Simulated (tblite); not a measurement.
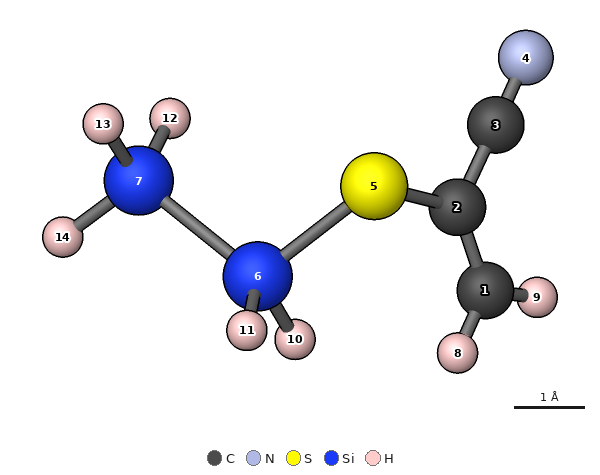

**Figure 1.** The input geometry (ball-and-stick view, seen at a tilt; atoms are numbered from 1 in the order of the input).

# Run report: C3H7NSSi2, saddle-point search

System: C3H7NSSi2.
Method: GFN2-xTB saddle search (eigenvector following) and harmonic vibrations, gas phase (tblite 0.8.0).

## Input file
```
{"job": {"xc": "GFN2-xTB", "basis": "xTB", "kind": "saddle"}, "charge": 0, "multiplicity": 1}
C     -2.230343     0.213421    -1.103999
C     -1.202620     1.049992    -0.970127
C     -1.387573     2.408864    -0.627679
N     -1.522713     3.510125    -0.340671
S      0.499606     0.637949    -1.256805
Si     0.810270    -1.226842    -0.154360
Si     2.174661    -0.711822     1.644908
H     -2.088496    -0.812821    -1.393214
H     -3.238293     0.546872    -0.924696
H     -0.539771    -1.680749     0.177176
H      1.303722    -2.117547    -1.205176
H      1.620122     0.398746     2.423466
H      3.520866    -0.337688     1.208618
H      2.280562    -1.878498     2.522560
```

The first line tells a small driver script what to run in tblite; the rest is the geometry in Å.

Hardware: 1 CPU thread, shared host.

Command:
```bash
OMP_NUM_THREADS=1 python <driver script> task.json out
```

## What the program printed
```
step      E/eV     max force
  0    -532.13425   0.0281
  1    -532.13800   0.1668
  2    -532.13664   0.0311
  3    -532.13818   0.0592
  4    -532.13917   0.0531
  5    -532.14025   0.1386
  6    -532.13959   0.0357
  7    -532.14022   0.0387
  8    -532.14093   0.0397
  9    -532.14162   0.0356
 10    -532.14271   0.0778
 11    -532.14196   0.0158
 12    -532.14248   0.0112
 13    -532.14336   0.0275
 14    -532.14400   0.0175
 15    -532.14489   0.0761
 16    -532.14436   0.0094
 17    -532.14476   0.0203
 18    -532.14510   0.0258
 19    -532.14540   0.0260
 20    -532.14575   0.0393
 21    -532.14601   0.0158
 22    -532.14627   0.0551
 23    -532.14615   0.0062
 24    -532.14628   0.0210
 25    -532.14621   0.0028
lowest wavenumbers (cm-1): -31.8 29.2 45.8 103.3 135.1 145.1
```

## Trajectory as extended XYZ (Å, eV, eV/Å), 12 frames, from step=0 to step=25
```
14
Properties=species:S:1:pos:R:3:forces:R:3 step=0 energy=-532.13425
C    -2.2303    0.2134   -1.1040   -0.0070   0.0010  -0.0110
C    -1.2026    1.0500   -0.9701   -0.0020  -0.0020  -0.0130
C    -1.3876    2.4089   -0.6277   -0.0030  -0.0070  -0.0040
N    -1.5227    3.5101   -0.3407    0.0140  -0.0120   0.0120
S     0.4996    0.6379   -1.2568   -0.0070   0.0040  -0.0130
Si    0.8103   -1.2268   -0.1544    0.0120   0.0130   0.0020
Si    2.1747   -0.7118    1.6449    0.0150   0.0090   0.0030
H    -2.0885   -0.8128   -1.3932   -0.0150  -0.0070  -0.0140
H    -3.2383    0.5469   -0.9247   -0.0110   0.0030   0.0020
H    -0.5398   -1.6807    0.1772    0.0050   0.0060   0.0030
H     1.3037   -2.1175   -1.2052   -0.0090   0.0090   0.0250
H     1.6201    0.3987    2.4235    0.0100  -0.0020   0.0090
H     3.5209   -0.3377    1.2086    0.0010  -0.0010   0.0050
H     2.2806   -1.8785    2.5226   -0.0020  -0.0150  -0.0040
14
Properties=species:S:1:pos:R:3:forces:R:3 step=2 energy=-532.13664
C    -2.2426    0.2135   -1.1104   -0.0020   0.0020  -0.0070
C    -1.2083    1.0422   -0.9790   -0.0030  -0.0090  -0.0100
C    -1.3778    2.3978   -0.6181   -0.0010  -0.0250  -0.0090
N    -1.4957    3.4964   -0.3145    0.0060   0.0230   0.0200
S     0.4887    0.6230   -1.2902   -0.0010   0.0010  -0.0110
Si    0.8138   -1.2184   -0.1547    0.0050   0.0070   0.0030
Si    2.1739   -0.7011    1.6474    0.0070   0.0050   0.0010
H    -2.1111   -0.8106   -1.4117   -0.0070  -0.0090  -0.0130
H    -3.2465    0.5514   -0.9163   -0.0080   0.0020   0.0010
H    -0.5355   -1.6784    0.1719    0.0020   0.0070   0.0040
H     1.3213   -2.1170   -1.1912   -0.0070   0.0030   0.0140
H     1.6257    0.4087    2.4309    0.0060   0.0000   0.0070
H     3.5236   -0.3340    1.2170    0.0030   0.0010   0.0010
H     2.2706   -1.8737    2.5188    0.0000  -0.0090  -0.0020
14
Properties=species:S:1:pos:R:3:forces:R:3 step=4 energy=-532.13917
C    -2.2561    0.2152   -1.1175    0.0020   0.0020  -0.0050
C    -1.2088    1.0287   -0.9953   -0.0010   0.0080  -0.0010
C    -1.3478    2.3798   -0.6048   -0.0020   0.0260   0.0090
N    -1.4350    3.4743   -0.2749    0.0100  -0.0520  -0.0040
S     0.4759    0.5876   -1.3532   -0.0120  -0.0060   0.0050
Si    0.8133   -1.2114   -0.1553    0.0020   0.0060  -0.0050
Si    2.1656   -0.6806    1.6491    0.0040   0.0060   0.0060
H    -2.1440   -0.8057   -1.4391   -0.0030   0.0100  -0.0050
H    -3.2517    0.5619   -0.8948    0.0080  -0.0040  -0.0050
H    -0.5375   -1.6676    0.1713   -0.0010   0.0030   0.0030
H     1.3337   -2.1328   -1.1647   -0.0060   0.0020   0.0090
H     1.5942    0.3954    2.4635    0.0060  -0.0070  -0.0050
H     3.5058   -0.2708    1.2261   -0.0070   0.0000   0.0010
H     2.2923   -1.8739    2.4896    0.0020   0.0070  -0.0040
14
Properties=species:S:1:pos:R:3:forces:R:3 step=6 energy=-532.13959
C    -2.2587    0.2148   -1.1202    0.0010   0.0010  -0.0040
C    -1.2094    1.0254   -0.9967    0.0000   0.0050  -0.0010
C    -1.3427    2.3739   -0.5962   -0.0010   0.0170   0.0080
N    -1.4236    3.4661   -0.2575    0.0070  -0.0350   0.0000
S     0.4726    0.5814   -1.3640   -0.0070  -0.0040   0.0020
Si    0.8140   -1.2102   -0.1571    0.0000   0.0030  -0.0020
Si    2.1634   -0.6750    1.6483    0.0030   0.0040   0.0030
H    -2.1494   -0.8042   -1.4486   -0.0020   0.0060  -0.0060
H    -3.2528    0.5616   -0.8917    0.0040  -0.0020  -0.0040
H    -0.5365   -1.6683    0.1683   -0.0020   0.0030   0.0030
H     1.3387   -2.1335   -1.1622   -0.0050   0.0000   0.0060
H     1.5957    0.4072    2.4564    0.0030  -0.0030  -0.0030
H     3.5067   -0.2741    1.2271   -0.0040   0.0020   0.0000
H     2.2822   -1.8651    2.4941    0.0020   0.0050  -0.0030
14
Properties=species:S:1:pos:R:3:forces:R:3 step=9 energy=-532.14162
C    -2.2625    0.2119   -1.1494    0.0050   0.0010  -0.0030
C    -1.2108    1.0146   -0.9998   -0.0050   0.0030   0.0010
C    -1.3341    2.3491   -0.5529   -0.0010   0.0180   0.0090
N    -1.4031    3.4290   -0.1742    0.0060  -0.0350  -0.0030
S     0.4677    0.5681   -1.3823    0.0000  -0.0020  -0.0010
Si    0.8082   -1.2069   -0.1519   -0.0010  -0.0010   0.0010
Si    2.1657   -0.6565    1.6430    0.0030   0.0040   0.0040
H    -2.1548   -0.7963   -1.5103    0.0000   0.0070  -0.0040
H    -3.2560    0.5533   -0.9105    0.0000   0.0000  -0.0030
H    -0.5455   -1.6523    0.1791   -0.0010   0.0020   0.0020
H     1.3271   -2.1459   -1.1452   -0.0030  -0.0020   0.0030
H     1.6258    0.4617    2.4204    0.0030  -0.0040  -0.0040
H     3.5200   -0.3032    1.2138   -0.0060   0.0020   0.0000
H     2.2522   -1.8267    2.5204    0.0030   0.0070  -0.0030
14
Properties=species:S:1:pos:R:3:forces:R:3 step=11 energy=-532.14196
C    -2.2622    0.2126   -1.1558    0.0020   0.0010  -0.0030
C    -1.2105    1.0143   -1.0020   -0.0020   0.0010   0.0000
C    -1.3336    2.3476   -0.5524    0.0000   0.0060   0.0050
N    -1.4018    3.4263   -0.1706    0.0040  -0.0150   0.0030
S     0.4688    0.5669   -1.3805    0.0000  -0.0020  -0.0010
Si    0.8046   -1.2068   -0.1468   -0.0010  -0.0010   0.0010
Si    2.1684   -0.6564    1.6431    0.0020   0.0020   0.0020
H    -2.1538   -0.7950   -1.5181    0.0000   0.0030  -0.0050
H    -3.2561    0.5539   -0.9189    0.0000   0.0000  -0.0030
H    -0.5506   -1.6447    0.1885   -0.0010   0.0020   0.0020
H     1.3165   -2.1514   -1.1384   -0.0030  -0.0020   0.0030
H     1.6245    0.4536    2.4291    0.0020  -0.0020  -0.0020
H     3.5176   -0.2907    1.2088   -0.0040   0.0020  -0.0010
H     2.2681   -1.8303    2.5139    0.0020   0.0050  -0.0020
14
Properties=species:S:1:pos:R:3:forces:R:3 step=13 energy=-532.14336
C    -2.2627    0.2154   -1.1797    0.0050   0.0030  -0.0020
C    -1.2074    1.0088   -1.0090   -0.0050   0.0010   0.0010
C    -1.3220    2.3352   -0.5374   -0.0010   0.0140   0.0090
N    -1.3814    3.4074   -0.1360    0.0040  -0.0270  -0.0030
S     0.4701    0.5524   -1.3862   -0.0010  -0.0020   0.0000
Si    0.7920   -1.2094   -0.1320   -0.0020  -0.0020   0.0000
Si    2.1728   -0.6481    1.6415    0.0030   0.0000   0.0000
H    -2.1570   -0.7873   -1.5564    0.0000   0.0050  -0.0040
H    -3.2562    0.5581   -0.9429    0.0000   0.0000  -0.0020
H    -0.5680   -1.6236    0.2148    0.0010   0.0030   0.0010
H     1.2858   -2.1750   -1.1129   -0.0040   0.0010   0.0050
H     1.6140    0.4388    2.4489    0.0010   0.0010   0.0000
H     3.5053   -0.2436    1.1905   -0.0040   0.0010  -0.0010
H     2.3148   -1.8291    2.4967    0.0020   0.0050  -0.0020
14
Properties=species:S:1:pos:R:3:forces:R:3 step=15 energy=-532.14489
C    -2.2644    0.2205   -1.2154    0.0120   0.0050  -0.0010
C    -1.2029    0.9996   -1.0193   -0.0110   0.0070   0.0030
C    -1.3030    2.3146   -0.5137   -0.0030   0.0440   0.0210
N    -1.3480    3.3762   -0.0822    0.0050  -0.0720  -0.0240
S     0.4711    0.5280   -1.3972   -0.0020  -0.0030   0.0020
Si    0.7737   -1.2136   -0.1100   -0.0010  -0.0040  -0.0030
Si    2.1783   -0.6344    1.6390    0.0060  -0.0020   0.0020
H    -2.1640   -0.7743   -1.6146    0.0000   0.0110   0.0010
H    -3.2566    0.5663   -0.9779    0.0000   0.0000  -0.0020
H    -0.5925   -1.5938    0.2527    0.0050   0.0020  -0.0010
H     1.2421   -2.2097   -1.0732   -0.0050   0.0050   0.0070
H     1.5988    0.4172    2.4783    0.0030  -0.0010  -0.0020
H     3.4840   -0.1726    1.1641   -0.0100  -0.0020   0.0020
H     2.3833   -1.8240    2.4695    0.0000   0.0090  -0.0050
14
Properties=species:S:1:pos:R:3:forces:R:3 step=18 energy=-532.14510
C    -2.2631    0.2165   -1.2289    0.0050   0.0020  -0.0020
C    -1.2084    1.0002   -1.0167   -0.0050   0.0020   0.0010
C    -1.3206    2.3089   -0.4985   -0.0010   0.0130   0.0070
N    -1.3749    3.3651   -0.0559    0.0020  -0.0250  -0.0060
S     0.4716    0.5424   -1.3844    0.0000  -0.0010   0.0000
Si    0.7742   -1.2060   -0.1069   -0.0010  -0.0010   0.0010
Si    2.1880   -0.6357    1.6373    0.0020   0.0020   0.0020
H    -2.1528   -0.7736   -1.6366    0.0000   0.0050  -0.0010
H    -3.2596    0.5536   -0.9964    0.0000   0.0000  -0.0020
H    -0.5919   -1.5825    0.2589    0.0000   0.0010   0.0010
H     1.2352   -2.2010   -1.0745   -0.0020   0.0000   0.0020
H     1.6482    0.4621    2.4431    0.0020  -0.0030  -0.0020
H     3.5138   -0.2415    1.1580   -0.0040   0.0000   0.0000
H     2.3402   -1.8087    2.5014    0.0010   0.0030  -0.0020
14
Properties=species:S:1:pos:R:3:forces:R:3 step=20 energy=-532.14575
C    -2.2644    0.2175   -1.2587    0.0090   0.0040   0.0000
C    -1.2101    0.9940   -1.0200   -0.0090   0.0020   0.0010
C    -1.3208    2.2895   -0.4696   -0.0020   0.0220   0.0100
N    -1.3721    3.3340    0.0008    0.0030  -0.0370  -0.0130
S     0.4709    0.5362   -1.3856   -0.0010  -0.0010   0.0000
Si    0.7657   -1.2031   -0.0940   -0.0010  -0.0020   0.0000
Si    2.1965   -0.6262    1.6341   -0.0010   0.0010  -0.0010
H    -2.1514   -0.7631   -1.6883    0.0000   0.0070   0.0010
H    -3.2625    0.5505   -1.0272    0.0000   0.0000  -0.0010
H    -0.6030   -1.5614    0.2811    0.0020   0.0010   0.0000
H     1.2108   -2.2132   -1.0537   -0.0020   0.0020   0.0030
H     1.6769    0.4907    2.4261    0.0000   0.0000   0.0000
H     3.5243   -0.2575    1.1402   -0.0010   0.0010  -0.0010
H     2.3390   -1.7879    2.5147    0.0010   0.0000   0.0000
14
Properties=species:S:1:pos:R:3:forces:R:3 step=22 energy=-532.14627
C    -2.2659    0.2230   -1.2985    0.0140   0.0080   0.0020
C    -1.2092    0.9862   -1.0295   -0.0140   0.0020   0.0020
C    -1.3132    2.2675   -0.4460   -0.0030   0.0310   0.0160
N    -1.3569    3.2988    0.0538    0.0030  -0.0500  -0.0230
S     0.4716    0.5192   -1.3876   -0.0020  -0.0020   0.0010
Si    0.7489   -1.2028   -0.0691   -0.0010  -0.0040  -0.0020
Si    2.2077   -0.6161    1.6321   -0.0010  -0.0030  -0.0050
H    -2.1533   -0.7481   -1.7495    0.0010   0.0090   0.0030
H    -3.2647    0.5570   -1.0713    0.0000   0.0000   0.0000
H    -0.6237   -1.5281    0.3228    0.0060   0.0010  -0.0010
H     1.1656   -2.2397   -1.0134   -0.0030   0.0050   0.0050
H     1.6844    0.4829    2.4459   -0.0020   0.0040   0.0030
H     3.5165   -0.2169    1.1122    0.0010   0.0010  -0.0010
H     2.3921   -1.7828    2.4980    0.0000  -0.0020   0.0010
14
Properties=species:S:1:pos:R:3:forces:R:3 step=25 energy=-532.14621
C    -2.2647    0.2214   -1.2903   -0.0010   0.0000  -0.0010
C    -1.2101    0.9890   -1.0275    0.0010   0.0000   0.0000
C    -1.3185    2.2739   -0.4536    0.0000  -0.0020  -0.0010
N    -1.3664    3.3084    0.0381    0.0000   0.0020   0.0020
S     0.4721    0.5262   -1.3833    0.0000   0.0000   0.0000
Si    0.7523   -1.2017   -0.0733    0.0000   0.0000   0.0000
Si    2.2073   -0.6205    1.6328    0.0000   0.0000   0.0000
H    -2.1501   -0.7522   -1.7347    0.0000   0.0000  -0.0010
H    -3.2641    0.5544   -1.0643    0.0000   0.0000  -0.0010
H    -0.6192   -1.5329    0.3162    0.0000   0.0000   0.0010
H     1.1727   -2.2323   -1.0221    0.0000  -0.0010   0.0000
H     1.6871    0.4831    2.4430    0.0000   0.0000   0.0000
H     3.5205   -0.2298    1.1177    0.0000   0.0000   0.0000
H     2.3812   -1.7871    2.5012    0.0010   0.0000   0.0000
```

## Summary

| quantity | value |
| --- | --- |
| outcome | converged |
| total energy | −532.1462 eV |
| point group | C1 |
| wall time | 8.3 s |
| peak memory | 0.19 GiB |

Hardware used: one thread of Arm Neoverse V1. The machine was shared with other jobs.
